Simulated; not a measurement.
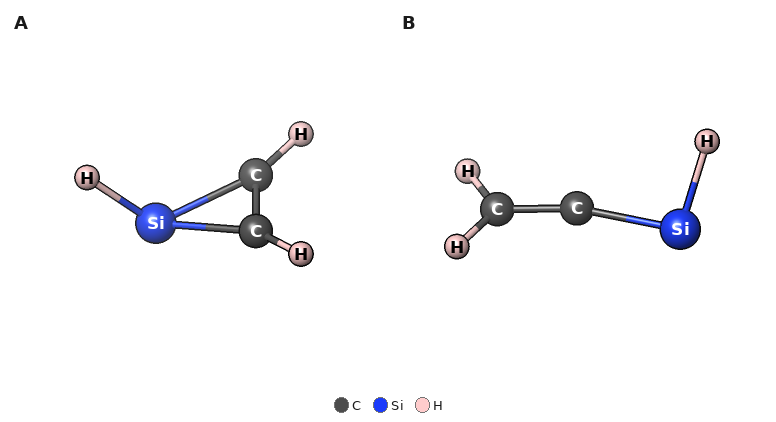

2 stationary structures of one formula. Charge 0, doublet. Geometries: PBE0-D4/def2-TZVP. Electronic energies: UHF-CCSD(T) (frozen core)/def2-TZVPP, without zero-point energy. No frequency run is at hand to confirm each as a minimum.

> Which structure is the most stable?

A is lowest (Cs); B lies 0.439 eV above it.

The determinant isn't a pure spin state (⟨S²⟩ up to 1.12).

Of two timed runs behind this (CCSD(T)/def2-TZVPP; inputs of 6 atoms), the shorter took 32 s of wall time and the longer 47 s, on 2 threads of Arm Neoverse V1. The hosts were shared, and the program was a development build.
